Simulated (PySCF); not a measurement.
**Geometry relaxation of C3H8SSi**

System: C3H8SSi, SMILES S[SiH]1CCC1.
Method: PBE0-D3(BJ)/def2-SVP geometry optimisation, gas phase (PySCF 2.14.0).

It belongs to a series of runs on one base structure; here: H on Si replaced by SH.

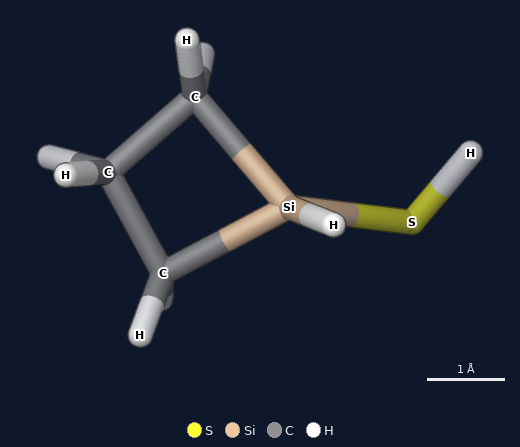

The input geometry (stick view, seen on its broad side). Bond lengths as drawn: C–C 1.51 to 1.53 Å, C–H 1.06 to 1.12 Å, C–Si 1.91 to 1.92 Å, H–S 1.33 Å, H–Si 1.47 Å and S–Si 2.18 Å.

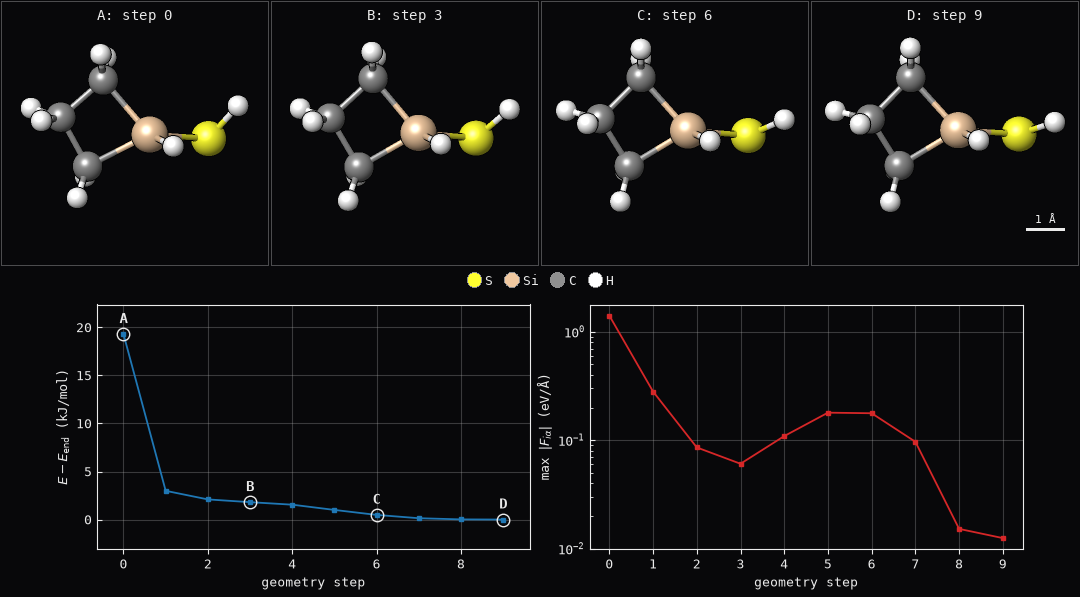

Frames of the relaxation (ball-and-stick view, seen at a tilt) above the curves, on which the letters mark them (steps are counted from 0).

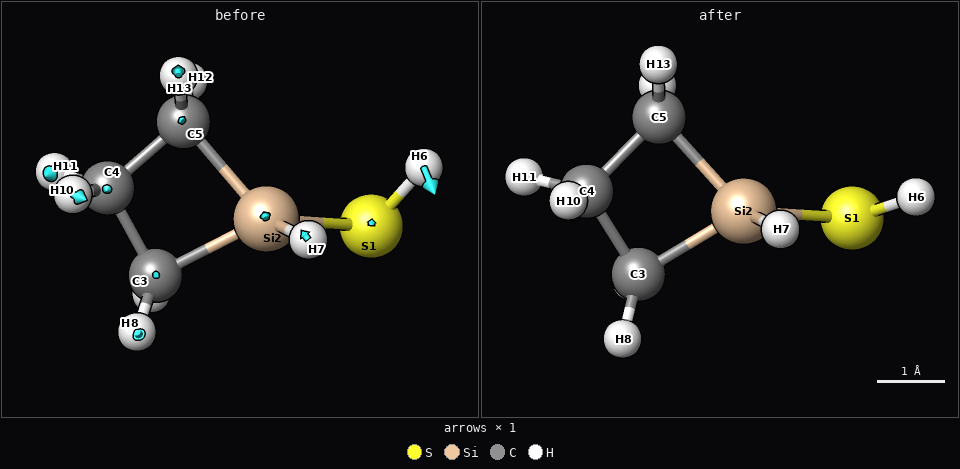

Before (left) and after (right) the relaxation, at one scale (ball-and-stick view, seen at a tilt). The teal arrows give the displacements, at true length. The largest move after the best rigid fit is that of H6, 0.56 Å. Largest moves by element: H 0.56 Å, Si 0.15 Å, C 0.13 Å, S 0.12 Å. Distances before and after: C4–C5 1.507 → 1.554 Å, C3–H9 1.062 → 1.103 Å, S1–Si2 2.184 → 2.152 Å, C3–H8 1.068 → 1.099 Å. Among the angles that change: Si2–C3–H8 116.2° → 121.5°, C5–Si2–H7 118.1° → 113.7°, C3–Si2–H7 119.1° → 115.2°. The energy falls by 19.3 kJ/mol in 9 geometry steps. Largest force component: 1.4 eV/Å at the start, 0.013 eV/Å at the end. (Atoms are counted from 1 in the order of the input.)

These pictures come from the run below.

Input file
```
{"job": {"xc": "PBE0", "basis": "def2-SVP", "d3": "d3bj", "grid": 1, "shake": 0.01, "kind": "geom"}, "charge": 0, "multiplicity": 1}
S      2.574390    -1.241100    -0.410460
Si     0.873150    -0.267460     0.551640
C     -0.846560    -1.022730     0.173530
C     -1.325390     0.365440    -0.244470
C     -0.034700     1.130720    -0.383050
H      3.432670    -0.282030    -0.085270
H      1.257520    -0.030290     1.948070
H     -1.358710    -1.466970     0.999090
H     -0.828240    -1.723420    -0.624410
H     -1.977220     0.790140     0.557930
H     -1.954220     0.340590    -1.149260
H      0.273270     1.251360    -1.406470
H     -0.080160     2.138890     0.062810
```

The first line tells a small driver script what to run in PySCF; the rest is the geometry in Å.

Launch command:
```bash
OMP_NUM_THREADS=1 python <driver script> task.json out
```

Output
```
step   0  E = -806.13072016  max force = 0.027369
step   1  E = -806.13692965  max force = 0.005461
step   2  E = -806.13727032  max force = 0.001667
step   3  E = -806.13737968  max force = 0.001179
step   4  E = -806.13747950  max force = 0.002119
step   5  E = -806.13768737  max force = 0.003487
step   6  E = -806.13788476  max force = 0.003444
step   7  E = -806.13801591  max force = 0.001879
step   8  E = -806.13806254  max force = 0.000297
step   9  E = -806.13806906  max force = 0.000242
optimisation converged
```

Trajectory as extended XYZ (Å, eV, eV/Å), 10 frames, from step=0 to step=9
```
13
Properties=species:S:1:pos:R:3:forces:R:3 step=0 energy=-21935.93421
S     2.5744   -1.2411   -0.4105   -0.8174  -0.3401  -0.0746
Si    0.8731   -0.2675    0.5516   -0.2422  -0.1789  -1.1317
C    -0.8466   -1.0227    0.1735    1.0284   0.5371   0.7203
C    -1.3254    0.3654   -0.2445   -1.4074  -0.1653   0.4246
C    -0.0347    1.1307   -0.3831    0.5738   1.0449   0.9293
H     3.4327   -0.2820   -0.0853    0.4440   0.4738   0.2117
H     1.2575   -0.0303    1.9481   -0.0108   0.1656   0.4995
H    -1.3587   -1.4670    0.9991   -0.6508  -0.5334   0.8404
H    -0.8282   -1.7234   -0.6244    0.0927  -0.9534  -1.1038
H    -1.9772    0.7901    0.5579    0.3437  -0.0932  -0.3506
H    -1.9542    0.3406   -1.1493    0.0354   0.0793  -0.0688
H     0.2733    1.2514   -1.4065    0.4120  -0.0143  -0.8448
H    -0.0802    2.1389    0.0628    0.1987  -0.0221  -0.0516
13
Properties=species:S:1:pos:R:3:forces:R:3 step=1 energy=-21936.10318
S     2.4971   -1.1723   -0.5729    0.1074   0.1764   0.0963
Si    0.9133   -0.1582    0.4701   -0.2477  -0.0015   0.0891
C    -0.7806   -0.9667    0.2239    0.0850  -0.2808  -0.0433
C    -1.3183    0.4351   -0.1695    0.0465   0.0950  -0.0885
C    -0.0123    1.2593   -0.3786    0.0394  -0.1387  -0.2570
H     3.4309   -0.2535   -0.2214   -0.0201  -0.1239  -0.0459
H     1.3065    0.1296    1.8857    0.0787  -0.0366  -0.0199
H    -1.2904   -1.4496    1.0742    0.0887   0.0404  -0.0893
H    -0.7742   -1.6866   -0.6184   -0.0335   0.1844   0.1229
H    -1.8946    0.8621    0.6613   -0.0995   0.0308   0.0642
H    -1.9790    0.4258   -1.0513   -0.0208   0.0085   0.0186
H     0.2698    1.3522   -1.4420   -0.0623  -0.0448   0.0725
H    -0.0158    2.2652    0.0564    0.0382   0.0907   0.0803
13
Properties=species:S:1:pos:R:3:forces:R:3 step=2 energy=-21936.11245
S     2.5076   -1.1570   -0.5586    0.0303   0.0338   0.0205
Si    0.9072   -0.1553    0.4727   -0.0857   0.0296   0.0026
C    -0.7791   -0.9678    0.2185    0.0236  -0.0785   0.0054
C    -1.3245    0.4374   -0.1673    0.0167   0.0530   0.0086
C    -0.0173    1.2553   -0.3885   -0.0027   0.0058  -0.0374
H     3.4546   -0.2611   -0.1996    0.0059  -0.0279   0.0115
H     1.3106    0.1272    1.8862    0.0198  -0.0071  -0.0121
H    -1.2804   -1.4580    1.0652    0.0105  -0.0090  -0.0080
H    -0.7772   -1.6738   -0.6281   -0.0043   0.0490  -0.0024
H    -1.9021    0.8636    0.6680   -0.0009  -0.0107  -0.0089
H    -1.9913    0.4282   -1.0443   -0.0154  -0.0040   0.0100
H     0.2558    1.3383   -1.4524   -0.0157  -0.0321   0.0107
H    -0.0115    2.2654    0.0456    0.0179  -0.0017  -0.0005
13
Properties=species:S:1:pos:R:3:forces:R:3 step=3 energy=-21936.11542
S     2.5188   -1.1437   -0.5451   -0.0034  -0.0165  -0.0138
Si    0.9026   -0.1488    0.4704    0.0253   0.0036  -0.0510
C    -0.7764   -0.9697    0.2114   -0.0115   0.0255   0.0442
C    -1.3287    0.4382   -0.1637    0.0016  -0.0026   0.0008
C    -0.0234    1.2542   -0.3993   -0.0232   0.0356   0.0606
H     3.4729   -0.2695   -0.1582    0.0095   0.0073   0.0335
H     1.3100    0.1320    1.8823   -0.0164   0.0162   0.0028
H    -1.2710   -1.4693    1.0554   -0.0177  -0.0228   0.0048
H    -0.7767   -1.6630   -0.6428    0.0152  -0.0087  -0.0425
H    -1.9021    0.8611    0.6764    0.0252  -0.0067   0.0001
H    -2.0043    0.4277   -1.0339   -0.0123   0.0014   0.0047
H     0.2413    1.3261   -1.4650    0.0072  -0.0234  -0.0154
H    -0.0108    2.2670    0.0298    0.0006  -0.0089  -0.0288
13
Properties=species:S:1:pos:R:3:forces:R:3 step=4 energy=-21936.11814
S     2.5353   -1.1276   -0.5294   -0.0231  -0.0279  -0.0298
Si    0.8996   -0.1396    0.4635    0.1000  -0.0303  -0.0729
C    -0.7715   -0.9723    0.2008   -0.0377   0.0915   0.0652
C    -1.3332    0.4375   -0.1594   -0.0147  -0.0467  -0.0137
C    -0.0323    1.2537   -0.4135   -0.0292   0.0428   0.1090
H     3.4918   -0.2816   -0.0908    0.0064   0.0196   0.0398
H     1.3041    0.1448    1.8751   -0.0398   0.0305   0.0120
H    -1.2595   -1.4849    1.0407   -0.0279  -0.0297   0.0008
H    -0.7711   -1.6516   -0.6636    0.0263  -0.0343  -0.0499
H    -1.8969    0.8559    0.6896    0.0421  -0.0049   0.0071
H    -2.0221    0.4265   -1.0193   -0.0103   0.0096   0.0044
H     0.2227    1.3109   -1.4820    0.0180  -0.0134  -0.0263
H    -0.0148    2.2706    0.0058   -0.0101  -0.0068  -0.0457
13
Properties=species:S:1:pos:R:3:forces:R:3 step=5 energy=-21936.12380
S     2.5774   -1.0856   -0.4941   -0.0378  -0.0232  -0.0500
Si    0.8967   -0.1177    0.4441    0.1793  -0.0797  -0.0722
C    -0.7574   -0.9781    0.1745   -0.0719   0.1701   0.0841
C    -1.3422    0.4328   -0.1498   -0.0347  -0.1069  -0.0418
C    -0.0539    1.2521   -0.4474   -0.0212   0.0355   0.1439
H     3.5227   -0.3129    0.0814   -0.0016   0.0252   0.0371
H     1.2826    0.1829    1.8570   -0.0671   0.0415   0.0205
H    -1.2319   -1.5230    1.0017   -0.0340  -0.0360  -0.0117
H    -0.7508   -1.6264   -0.7133    0.0383  -0.0550  -0.0428
H    -1.8753    0.8405    0.7238    0.0572   0.0004   0.0199
H    -2.0648    0.4237   -0.9820   -0.0084   0.0220   0.0068
H     0.1799    1.2743   -1.5218    0.0243   0.0039  -0.0333
H    -0.0305    2.2798   -0.0565   -0.0226   0.0023  -0.0605
13
Properties=species:S:1:pos:R:3:forces:R:3 step=6 energy=-21936.12917
S     2.6288   -1.0290   -0.4566   -0.0254  -0.0083  -0.0528
Si    0.8978   -0.0939    0.4209    0.1711  -0.0925  -0.0364
C    -0.7392   -0.9838    0.1439   -0.0817   0.1771   0.0780
C    -1.3491    0.4246   -0.1390   -0.0350  -0.1220  -0.0556
C    -0.0775    1.2484   -0.4854    0.0022   0.0145   0.1160
H     3.5351   -0.3524    0.2803   -0.0095   0.0204   0.0190
H     1.2487    0.2313    1.8374   -0.0684   0.0319   0.0186
H    -1.2007   -1.5668    0.9525   -0.0279  -0.0301  -0.0205
H    -0.7214   -1.5980   -0.7688    0.0379  -0.0488  -0.0219
H    -1.8385    0.8206    0.7649    0.0507   0.0058   0.0258
H    -2.1121    0.4214   -0.9346   -0.0067   0.0254   0.0091
H     0.1340    1.2307   -1.5652    0.0167   0.0150  -0.0270
H    -0.0536    2.2892   -0.1328   -0.0241   0.0115  -0.0523
13
Properties=species:S:1:pos:R:3:forces:R:3 step=7 energy=-21936.13274
S     2.6598   -0.9923   -0.4420   -0.0127   0.0052  -0.0254
Si    0.9018   -0.0848    0.4081    0.0789  -0.0530   0.0001
C    -0.7304   -0.9859    0.1284   -0.0501   0.0966   0.0359
C    -1.3504    0.4188   -0.1325   -0.0119  -0.0692  -0.0357
C    -0.0877    1.2439   -0.5049    0.0152  -0.0065   0.0439
H     3.5293   -0.3727    0.3844   -0.0055   0.0096  -0.0002
H     1.2205    0.2578    1.8284   -0.0345   0.0094   0.0087
H    -1.1886   -1.5905    0.9233   -0.0110  -0.0155  -0.0190
H    -0.7024   -1.5837   -0.7965    0.0212  -0.0225  -0.0001
H    -1.8071    0.8101    0.7905    0.0241   0.0057   0.0179
H    -2.1379    0.4240   -0.9042   -0.0064   0.0160   0.0101
H     0.1125    1.2049   -1.5873    0.0051   0.0111  -0.0090
H    -0.0673    2.2928   -0.1781   -0.0123   0.0131  -0.0274
13
Properties=species:S:1:pos:R:3:forces:R:3 step=8 energy=-21936.13400
S     2.6671   -0.9821   -0.4463   -0.0049   0.0050   0.0032
Si    0.9044   -0.0880    0.4056   -0.0023  -0.0045   0.0152
C    -0.7316   -0.9855    0.1262   -0.0068   0.0088  -0.0027
C    -1.3492    0.4180   -0.1293    0.0066  -0.0051  -0.0119
C    -0.0864    1.2403   -0.5083    0.0085  -0.0088  -0.0038
H     3.5245   -0.3726    0.4004    0.0011   0.0007  -0.0098
H     1.2071    0.2597    1.8285    0.0000  -0.0057   0.0005
H    -1.1928   -1.5960    0.9150    0.0008  -0.0045  -0.0090
H    -0.6983   -1.5815   -0.8007    0.0034   0.0024   0.0058
H    -1.7905    0.8100    0.8012    0.0030   0.0016   0.0070
H    -2.1454    0.4313   -0.8917   -0.0084   0.0050   0.0083
H     0.1110    1.1966   -1.5916   -0.0003  -0.0023   0.0037
H    -0.0675    2.2923   -0.1915   -0.0007   0.0075  -0.0066
13
Properties=species:S:1:pos:R:3:forces:R:3 step=9 energy=-21936.13418
S     2.6644   -0.9844   -0.4502   -0.0015  -0.0017   0.0058
Si    0.9042   -0.0911    0.4067   -0.0125   0.0065   0.0108
C    -0.7341   -0.9847    0.1267    0.0036  -0.0102  -0.0045
C    -1.3485    0.4199   -0.1271    0.0063   0.0072  -0.0090
C    -0.0840    1.2391   -0.5073    0.0012   0.0001  -0.0024
H     3.5244   -0.3701    0.3903    0.0019   0.0005  -0.0085
H     1.2065    0.2549    1.8302    0.0043  -0.0062  -0.0016
H    -1.1966   -1.5960    0.9140    0.0006  -0.0017  -0.0039
H    -0.7007   -1.5805   -0.8004    0.0002   0.0080   0.0016
H    -1.7861    0.8126    0.8050    0.0017  -0.0005   0.0041
H    -2.1467    0.4365   -0.8873   -0.0070   0.0026   0.0065
H     0.1130    1.1945   -1.5907    0.0004  -0.0079   0.0040
H    -0.0636    2.2918   -0.1923    0.0009   0.0032  -0.0029
```

Key numbers

```tsv
quantity	value
outcome	converged
total energy	−806.138069 hartree
dipole moment	1.16 D
point group	C1
hardware	1 CPU thread, shared host
wall time	52 s
peak memory	0.52 GiB
```

Hardware: one thread of Arm Neoverse V2. The machine was shared with other jobs.
